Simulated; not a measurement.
# SrZrO3 (model cell, started as cubic perovskite with Zr in the octahedra): a soft mode frozen in, part 2 of 3

Aim: this structure of SrZrO3 (model cell, started as cubic perovskite with Zr in the octahedra) is to be tested for unstable modes, and one is followed downhill.

DFT LDA, scalar-relativistic, plane waves, PAW; PAW set soft_1.

So far, highest frequency on the path or at a solved wavevector (cm⁻¹): step 2 (phonons on a q mesh) 876. Also lowest frequency on the path (cm⁻¹): step 2 -195.

The structure was built from a prototype and need not be the compound's stable phase.

## (4) The mode frozen in, largest atomic shift 0.45 Å

The atoms are moved along the unstable eigenvector, the largest shift by 0.45 Å, with the cell fixed.

input.yaml reads:

```yaml
crystal:
  lattice:
    - [4.0956561794, 4.0956561794, 0.0]
    - [4.0956561794, 0.0, 4.0956561794]
    - [4.0956561794, 0.0, -4.0956561794]
  atoms:
    - { symbol: Sr, position: [0.0, 0.0, 0.0] }
    - { symbol: Sr, position: [0.0, 0.5, 0.5] }
    - { symbol: Zr, position: [0.5, 0.25, 0.75] }
    - { symbol: Zr, position: [0.5, 0.75, 0.25] }
    - { symbol: O, position: [0.5, 0.054936252, 0.054936252] }
    - { symbol: O, position: [0.5, 0.445063748, 0.445063748] }
    - { symbol: O, position: [0.0, 0.5, 0.0] }
    - { symbol: O, position: [0.0, 0.0, 0.5] }
    - { symbol: O, position: [0.5, -0.054936252, 0.554936252] }
    - { symbol: O, position: [0.5, 0.554936252, -0.054936252] }
kpoints:
  mp_grid: { grid: [6, 6, 6] }
hamiltonian:
  xc: lda
  pseudopotentials: { kind: paw, paw: { folder: soft_1 }, xc_functional: pbe }
scf:
  occupations: { method: gaussian, width: 0.02 }
output:
  forces: true
  stress: true
  eigenvalues: true
```

Started as:

```console
> dft run input.yaml --threads 4 --pin off --max-ram 16384MiB --backend cpu --events-out ev --progress --plain --runs-dir out
```

Numbers of over 12 decimals in the logs are rounded to 6 here.

What it wrote:

```text
[...]
Crystal: 10 atoms, lattice volume = 137.404 Å³
Basis set: ecut = 420 eV, 2733 PW (Γ)
Bands: 50, of which v1, the nominal top of the filled ones, is band 40 counted from 1 (39 counted from 0)
Symmetry: 16 space group operations
[...]
k-points: 30 of 216
[...]
k-point 0: bands = [... 36 lower, 8.6653, 8.6790, 8.7024, 8.7024, 12.4429, 12.4429, 12.6632, 13.7164, ... 5 higher]
  k-point 1: bands = [... 36 lower, 8.5234, 8.5313, 8.6291, 8.6857, 12.7083, 12.7193, 12.9366, 14.1311, ... 5 higher]
  k-point 2: bands = [... 36 lower, 8.2964, 8.4618, 8.4768, 8.5838, 13.3558, 13.4037, 13.5338, 14.6319, ... 5 higher]
  k-point 29: bands = [... 36 lower, 8.2340, 8.6302, 8.6302, 8.6598, 12.9817, 14.2571, 14.2571, 14.7421, ... 5 higher]
[key lines of the parts left out:]
SCF converged after 9 iterations
Free energy (F): -18394.171948 eV
Fermi energy:    10.622387 eV
P = ⅓ Tr σ = -3.7570 GPa (-37.570 kbar)
```

Run time: 1.9 s. Hardware: 4 threads of Intel Xeon 6975P-C (Granite Rapids), shared host; peak memory 0.59 GiB.

Numbers from this step:

```yaml
pressure: -3.757 GPa
gap_on_the_k_mesh: 3.641 eV
energy_from_the_undistorted_cell: -45.66 meV/atom
```

The energy, extrapolated to zero smearing, is -45.66 meV/atom against the undistorted cell.

The run ends at a pressure of -3.76 GPa, with forces up to 0.066 eV/Å.

## (5) Energy along the mode, all amplitudes (two of the runs are shown above)

An imaginary frequency means negative curvature, so the energy should fall and then rise again as anharmonic terms take over.

This step gave:

| Property | Result |
| --- | --- |
| depth at the lowest point sampled | 45.66 meV/atom |
| largest atomic shift at that point | 0.45 Å |

Table of energy from the parent by largest atomic shift:

```tsv
largest atomic shift (Å)	energy from the parent (meV/atom)
0.000	0
0.040	-0.71
0.080	-2.80
0.140	-8.26
0.220	-18.8
0.320	-33.5
0.450	-45.7
0.600	-29.8
```

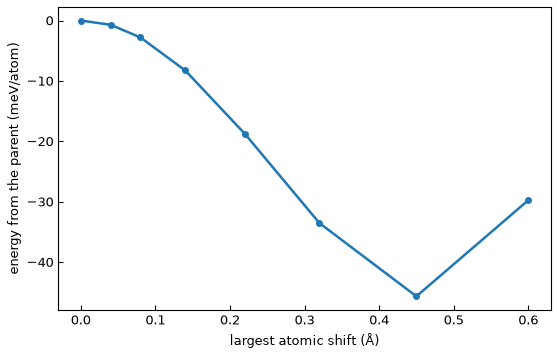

Energy from the parent against largest atomic shift.

Displacement at unit largest shift by atom:

```tsv
atom	x (Å)	y (Å)	z (Å)	size
Sr1	0.00	0.00	0.00	0.00
Sr2	0.00	0.00	0.00	0.00
Zr3	0.00	0.00	0.00	0.00
Zr4	0.00	0.00	0.00	0.00
O5	1.00	0.00	0.00	1.00
O6	-1.00	0.00	0.00	1.00
O7	0.00	0.00	0.00	0.00
O8	0.00	0.00	0.00	0.00
O9	0.00	0.00	-1.00	1.00
O10	0.00	0.00	1.00	1.00
```

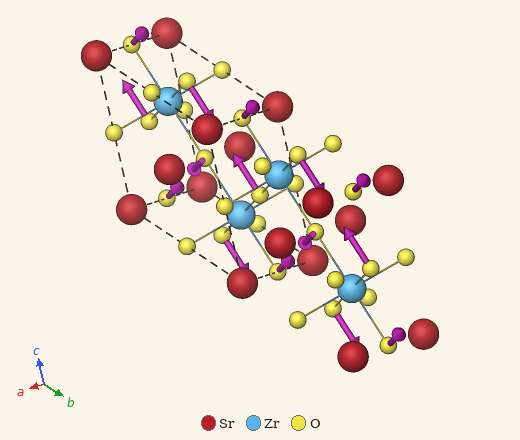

Displacement at unit largest shift as arrows, the longest 1 Å. 1×2×1 cells are drawn. Some periodic images of atoms are drawn too.

The lowest of the steps tried is at 0.45 Å, 45.7 meV/atom below the parent; the bottom of the well need not coincide with a step.

## (6) Relaxation from the frozen mode

Starting from the lowest point found, all atoms and the cell are let go, so that strain and other modes of the same symmetry can join in.

input.yaml: that of step 4 with these lines changed.

```diff
@@ -22,3 +22,3 @@
 scf:
-  occupations: { method: gaussian, width: 0.02 }
+  occupations: { method: fixed }
 output:
@@ -27 +27,10 @@
   eigenvalues: true
+  write_density: true
+  write_potential: true
+  elf: true
+  volumetric_format: npy
+relax:
+  adjacent_minimum: "off"
+  f_tol: 0.002
+  max_steps: 120
+  cell: { stress_tol: 0.03 }
```

What it wrote:

```text
[...]
Crystal: 10 atoms, lattice volume = 137.404 Å³
Basis set: ecut = 420 eV, 2733 PW (Γ)
Bands: 50, of which v1, the nominal top of the filled ones, is band 40 counted from 1 (39 counted from 0)
Symmetry: 16 space group operations
[...]
k-points: 30 of 216
[...]
SCF iter   1: F=—  HF=-18394.944475 eV  |F-HF|=—  |Δ(HF+E_count)|=         —  Δρ=5.70e-2  dr2=3.27e0  ethr=3.10e-3  ⟨swp⟩=5.6  Hψ=6271  notcnv=0  defer=201
[...]
SCF iter   9: F=-18394.171948 eV  HF=-18394.171948 eV  |F-HF|=2.23e-9  |Δ(HF+E_count)|=   4.46e-8  Δρ=2.38e-6  dr2=8.17e-9  ethr=1.25e-10  ⟨swp⟩=24.8  Hψ=15980  notcnv=0
SCF 1 converged in 9 iterations: F = -18394.171948 eV  dr2 = 8.17e-9
[...]
relax step   1: F+E_penalty+E_count = -18394.17194758 eV  Δ(F+E_penalty+E_count) = +0.000e0 eV  max|allowed force component| = 6.563e-2 eV/Å  Δτ_max = 0.0000 Å  P = -3.757 GPa  Ω = 137.404 Å³  (9 SCF iters, dr2 threshold 1.00e-7 eV, accepted)
Crystal: 10 atoms, lattice volume = 131.890 Å³
Basis set: ecut = 420 eV, 2653 PW (Γ)
[...]
iter 1 solved again at ethr=3.77e-5 eV; its pass at ethr=3.10e-3 eV (dr2=3.02e-2 eV) is discarded
[...]
SCF iter   6: F=-18394.274007 eV  HF=-18394.274007 eV  |F-HF|=3.70e-9  |Δ(HF+E_count)|=   8.95e-6  Δρ=3.03e-5  dr2=6.13e-7  ethr=1.25e-9  ⟨swp⟩=21.5  Hψ=17112  notcnv=0
SCF 2 converged in 6 iterations: F = -18394.274007 eV  dr2 = 6.13e-7
[...]
relax step   2: F+E_penalty+E_count = -18394.27400724 eV  Δ(F+E_penalty+E_count) = -1.021e-1 eV  max|allowed force component| = 3.604e-2 eV/Å  Δτ_max = 0.0626 Å  P = +2.261 GPa  Ω = 131.890 Å³  energy of the carried Pulay correction = +1.504e-2 eV  (6 SCF iters, dr2 threshold 1.00e-6 eV, accepted)
Crystal: 10 atoms, lattice volume = 133.316 Å³
Basis set: ecut = 420 eV, 2661 PW (Γ)
[...]
SCF iter   6: F=-18394.282371 eV  HF=-18394.282371 eV  |F-HF|=1.89e-8  |Δ(HF+E_count)|=   2.49e-7  Δρ=6.78e-6  dr2=4.89e-8  ethr=1.25e-9  ⟨swp⟩=11.3  Hψ=11129  notcnv=0
SCF 3 converged in 6 iterations: F = -18394.282371 eV  dr2 = 4.89e-8
relax step   3: F+E_penalty+E_count = -18394.28237143 eV  Δ(F+E_penalty+E_count) = -8.364e-3 eV  max|allowed force component| = 1.023e-3 eV/Å  Δτ_max = 0.0028 Å  P = +0.126 GPa  Ω = 133.316 Å³  energy of the carried Pulay correction = +1.109e-2 eV  (6 SCF iters, dr2 threshold 1.00e-6 eV, accepted)
[...]
relax step   4: F+E_penalty+E_count = -18394.28253483 eV  Δ(F+E_penalty+E_count) = -1.634e-4 eV  max|allowed force component| = 4.176e-3 eV/Å  Δτ_max = 0.0021 Å  P = -0.006 GPa  Ω = 133.367 Å³  energy of the carried Pulay correction = +1.095e-2 eV  (4 SCF iters, dr2 threshold 5.92e-7 eV, accepted)
[...]
relax step   5: F+E_penalty+E_count = -18394.28255540 eV  Δ(F+E_penalty+E_count) = -2.057e-5 eV  max|allowed force component| = 9.717e-4 eV/Å  Δτ_max = 0.0007 Å  P = +0.005 GPa  Ω = 133.364 Å³  energy of the carried Pulay correction = +1.096e-2 eV  (5 SCF iters, dr2 threshold 1.06e-8 eV, accepted)
[...]
relax step   6: F+E_penalty+E_count = -18394.27409701 eV  Δ(F+E_penalty+E_count) = +8.458e-3 eV  max|allowed force component| = 7.828e-4 eV/Å  Δτ_max = 0.0000 Å  P = -0.111 GPa  Ω = 133.364 Å³  stress off target by 1.56e-1 GPa  SCF on the basis re-selected at this cell (its energy is not comparable with the rows above)  (6 SCF iters)
[...]
relax step   7: F+E_penalty+E_count = -18394.27444087 eV  Δ(F+E_penalty+E_count) = -3.439e-4 eV  max|allowed force component| = 2.260e-4 eV/Å  Δτ_max = 0.0014 Å  P = -0.001 GPa  Ω = 133.261 Å³  energy of the carried Pulay correction = +2.796e-4 eV  (4 SCF iters, dr2 threshold 6.09e-8 eV, accepted)
[...]
SCF iter   1: F=—  HF=-18394.274149 eV  |F-HF|=—  |Δ(HF+E_count)|=         —  Δρ=8.42e-6  dr2=3.69e-8  ethr=4.78e-7  ⟨swp⟩=3.9  Hψ=10587  notcnv=0  defer=236
eigensolver tolerance schedule: the retry pair's looser diagonalisation over-reported the residual by 10359.98 of it (diagonalisation noise at an unbounded share of the residual, at the tolerance the schedule requests for it); recorded, not acted on — ethr = c·dr2/N_el stays at c = 1.0e-1
[...]
SCF iter   2: F=—  HF=-18394.274149 eV  |F-HF|=—  |Δ(HF+E_count)|=   8.06e-8  Δρ=4.74e-6  dr2=1.10e-8  ethr=4.61e-11  ⟨swp⟩=4.0  Hψ=4104  notcnv=0  defer=232
[...]
SCF iter   5: F=-18394.274149 eV  HF=-18394.274149 eV  |F-HF|=7.28e-12  |Δ(HF+E_count)|=  5.09e-11  Δρ=1.61e-7  dr2=1.88e-11  ethr=1.00e-12  ⟨swp⟩=19.4  Hψ=12587  notcnv=0
SCF 8 converged in 5 iterations: F = -18394.274149 eV  dr2 = 1.88e-11
relax step   8: F+E_penalty+E_count = -18394.27414855 eV  Δ(F+E_penalty+E_count) = +2.923e-4 eV  max|allowed force component| = 2.046e-4 eV/Å  Δτ_max = 0.0000 Å  P = -0.003 GPa  Ω = 133.261 Å³  stress off target by 4.29e-3 GPa  SCF on the basis re-selected at this cell (its energy is not comparable with the rows above)  (5 SCF iters)
[...]
SCF converged after 5 iterations
Free energy (F): -18394.274149 eV
[...]
Internal energy: -18394.274149 eV  (E = F + TS)
E sigma→0 (E₀):  -18394.274149 eV
Fermi energy:    9.123972 eV
[...]
--- Forces (eV/Å), atoms counted from 1 ---
  atom   1  Sr     0.00000000     0.00000000     0.00000000
  atom   2  Sr     0.00000000     0.00000000     0.00000000
  atom   3  Zr    -0.00000000     0.00000000    -0.00000000
  atom   4  Zr    -0.00000000     0.00000000     0.00000000
  atom   5  O      0.00020458     0.00000000     0.00000000
  atom   6  O     -0.00020458     0.00000000     0.00000000
  atom   7  O     -0.00000000     0.00000000     0.00000000
  atom   8  O     -0.00000000     0.00000000     0.00000000
  atom   9  O      0.00000000     0.00000000    -0.00020458
  atom  10  O      0.00000000     0.00000000     0.00020458
  max |Σ_I F_I| component: 8.67e-19 eV/Å
--- Stress (GPa, compression-positive) ---
       -0.004290       0.000000       0.000000
        0.000000       0.000019       0.000000
        0.000000       0.000000      -0.004290
  P = ⅓ Tr σ = -0.0029 GPa (-0.029 kbar)
--- Band table (eV; the first three rows and the last of 30) ---
  k-point 0: bands = [... 36 lower, 8.9921, 9.0277, 9.1201, 9.1201, 12.8807, 12.8807, 13.3008, 14.2988, ... 6 higher]
  k-point 1: bands = [... 36 lower, 8.8767, 8.9336, 8.9917, 9.0181, 13.1358, 13.1418, 13.5740, 14.6167, ... 6 higher]
  k-point 2: bands = [... 36 lower, 8.6406, 8.7923, 8.9172, 9.0184, 13.7611, 13.8259, 14.1591, 15.0755, ... 6 higher]
  k-point 29: bands = [... 36 lower, 8.5540, 8.9525, 9.1136, 9.1136, 13.5699, 14.6022, 14.6022, 15.1883, ... 6 higher]
--- Relaxed structure (6 steps of the walk, 6 accepted, 2 SCFs on fresh bases) ---
  F+E_penalty+E_count = -18394.27414855 eV   max|allowed force component| = 2.046e-4 eV/Å   (the final SCF, on the basis selected at the relaxed cell)
  cell:  # Å, volume = 133.2613 Å³
    - [4.015094, 4.133163, 0.0]
    - [4.015094, 0, 4.015094]
    - [4.015094, 0, -4.015094]
  atoms:
    - { symbol: Sr, position: [0, 1.7471521106668266e-19, 1.7471521106668266e-19] }
    - { symbol: Sr, position: [0, 0.5, 0.5] }
    - { symbol: Zr, position: [0.5, 0.250000, 0.750000] }
    - { symbol: Zr, position: [0.5, 0.75, 0.250000] }
    - { symbol: O, position: [0.5, 0.063252, 0.063252] }
    - { symbol: O, position: [0.5, 0.436748, 0.436748] }
    - { symbol: O, position: [0, 0.5, 0.0] }
    - { symbol: O, position: [0, 0.0, 0.5] }
    - { symbol: O, position: [0.5, -0.063252, 0.563252] }
    - { symbol: O, position: [0.5, 0.563252, -0.063252] }
```

The job ended after 14 s (4 threads; peak memory 0.63 GiB; 53 s of CPU time).

The steps of the relaxation:

```tsv
step	energy less that of the first step (eV)	largest force component (eV/Å)	pressure (GPa)	volume (Å³)
1	0.0000	0.0656	-3.76	137.40
2	-0.1021	0.0360	2.26	131.89
3	-0.1104	0.0010	0.13	133.32
4	-0.1106	0.0042	-0.01	133.37
5	-0.1106	0.0010	0.00	133.36
6*	-0.1021	0.0008	-0.11	133.36
7	-0.1025	0.0002	0.00	133.26
8*	-0.1022	0.0002	0.00	133.26
```

Relaxation steps marked * repeat the geometry before them on a plane-wave basis chosen anew for their cell, so energy and pressure can jump there.

Forces are held to the 16 operations that the run works with; a distortion that breaks them can't arise in this run.

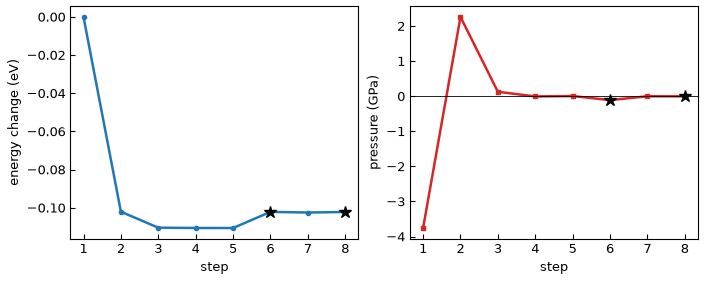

Energy and pressure along the relaxation. Stars mark steps on a basis chosen anew.

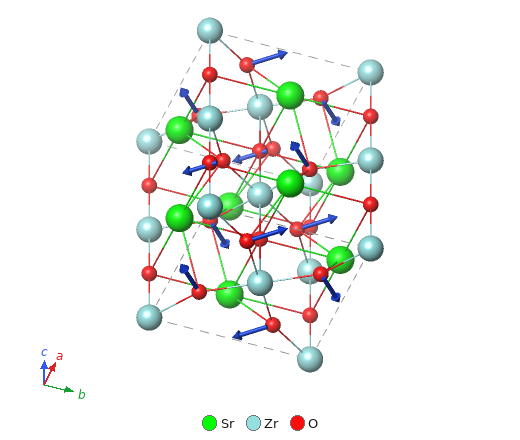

Displacements in the relaxation, exaggerated, measured against the changing cell; the longest in the cell stands for 0.07 Å. Some periodic images of atoms are drawn too.

```tsv
conventional cell, symmetrised	before	after	change
a (Å)	5.792	5.678	-2.0 %
b (Å)	5.792	5.678	-2.0 %
c (Å)	8.191	8.266	+0.9 %
volume (Å³/atom)	13.74	13.33	-3.0 %
```

The atoms that moved most (Å, as changes of fractional coordinates times the final cell):

```tsv
atom	dx	dy	dz	length
O6	-0.067	0.000	0.000	0.067
O10	0.000	0.000	0.067	0.067
O9	0.000	0.000	-0.067	0.067
O5	0.067	0.000	0.000	0.067
```

Numbers from this step:

```
pressure          : -0.002854 GPa
gap on the k-mesh : 3.757 eV
volume per atom   : 13.33 Å³
```

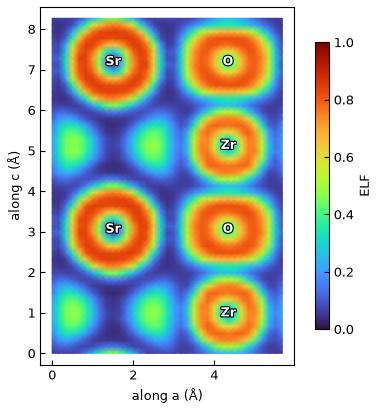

ELF in the ac plane of the conventional cell at fractional y = 0.000, with atoms of Sr and Zr and O within 0.2 Å of it. It is the smooth field of the valence electrons, not physical close to the nuclei. The map starts off the cell's origin, so that atoms lie inside it.

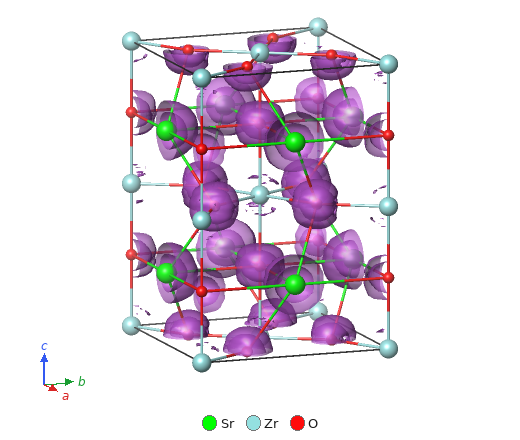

Surface of ELF = 0.79.

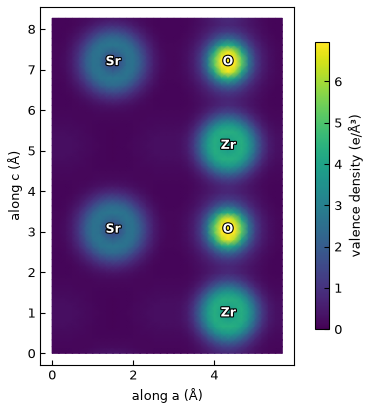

Valence density in the ac plane of the conventional cell at fractional y = 0.000, with atoms of Sr and Zr and O within 0.2 Å of it. It is the smooth field of the valence electrons, not physical close to the nuclei. The map starts off the cell's origin, so that atoms lie inside it.

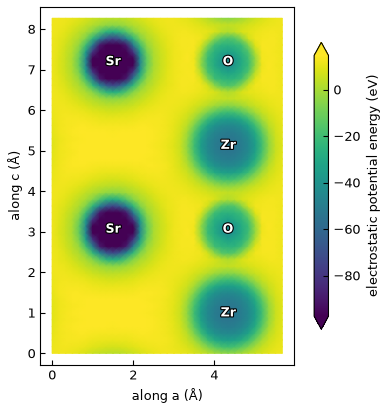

Electrostatic potential energy in the ac plane of the conventional cell at fractional y = 0.000, with atoms of Sr and Zr and O within 0.2 Å of it. With pseudopotentials it is smooth inside the atoms' cores, unlike the true potential. The map starts off the cell's origin, so that atoms lie inside it.

The distorted start has space group I4/mcm; the relaxation ends in I4/mcm.

## (7) The new phase in its own primitive cell

The relaxed structure is symmetrised, reduced to its primitive cell and relaxed tightly, as its phonons need.

input.yaml reads:

```yaml
crystal:
  lattice:
    - [-2.8391004322, 2.8391004322, 4.1331626792]
    - [2.8391004322, -2.8391004322, 4.1331626792]
    - [2.8391004322, 2.8391004322, -4.1331626792]
  atoms:
    - { symbol: Sr, position: [0.75, 0.25, 0.5] }
    - { symbol: Sr, position: [0.25, 0.75, 0.5] }
    - { symbol: Zr, position: [0.0, 0.0, 0.0] }
    - { symbol: Zr, position: [0.5, 0.5, 0.0] }
    - { symbol: O, position: [0.6867477507, 0.1867477507, 0.8734955013] }
    - { symbol: O, position: [0.3132522493, 0.8132522493, 0.1265044987] }
    - { symbol: O, position: [0.75, 0.75, 0.0] }
    - { symbol: O, position: [0.25, 0.25, 0.0] }
    - { symbol: O, position: [0.1867477507, 0.3132522493, 0.5] }
    - { symbol: O, position: [0.8132522493, 0.6867477507, 0.5] }
kpoints:
  mp_grid: { grid: [6, 6, 6] }
hamiltonian:
  xc: lda
  pseudopotentials: { kind: paw, paw: { folder: soft_1 }, xc_functional: pbe }
scf:
  occupations: { method: fixed }
output:
  forces: true
  stress: true
  eigenvalues: true
relax:
  adjacent_minimum: "off"
  f_tol: 0.001
  max_steps: 60
  cell: { stress_tol: 0.01 }
```

What it wrote:

```text
[...]
Crystal: 10 atoms, lattice volume = 133.261 Å³
Basis set: ecut = 420 eV, 2661 PW (Γ)
Bands: 50, of which v1, the nominal top of the filled ones, is band 40 counted from 1 (39 counted from 0)
Symmetry: 16 space group operations
[...]
k-points: 30 of 216
[...]
- { symbol: Sr, position: [0.250000, 0.750000, 0.500000] }
    - { symbol: Zr, position: [0.0, 0.0, 0.0] }
    - { symbol: Zr, position: [0.5, 0.5, 0.0] }
    - { symbol: O, position: [0.686748, 0.186748, 0.87349550135] }
    - { symbol: O, position: [0.313252, 0.813252, 0.126504] }
    - { symbol: O, position: [0.75, 0.75, 0.0] }
    - { symbol: O, position: [0.25, 0.25, 0.0] }
    - { symbol: O, position: [0.186748, 0.313252249325, 0.5] }
    - { symbol: O, position: [0.813252, 0.686748, 0.500000] }
[key lines of the parts left out:]
SCF converged after 6 iterations
Free energy (F): -18394.274148 eV
Fermi energy:    9.123971 eV
P = ⅓ Tr σ = -0.0029 GPa (-0.029 kbar)
```

Run time: 3.7 s. Hardware: 4 threads; peak memory 0.61 GiB.

Little changed from the start: no atom moved by 0.005 Å and no cell edge by 0.1 %.

This step gave:

| Property | Result |
| --- | --- |
| direct gap on mesh | 3.761 eV |

The largest force component left is 0.14 meV/Å and the pressure is -0.003 GPa, within the tolerances set. The cell now holds 13.33 Å³/atom.

[end of part 2 of 3]

[Logs are printed without paths, hosts, clocks, repeated set-up lines and the standing remarks that a program may print on its own settings, such as how far it seeks lower states.]

[Hosts, paths, dates, database ids (printed as entryN), source tags and the programs' standing remarks are cut or masked in the printed files.]
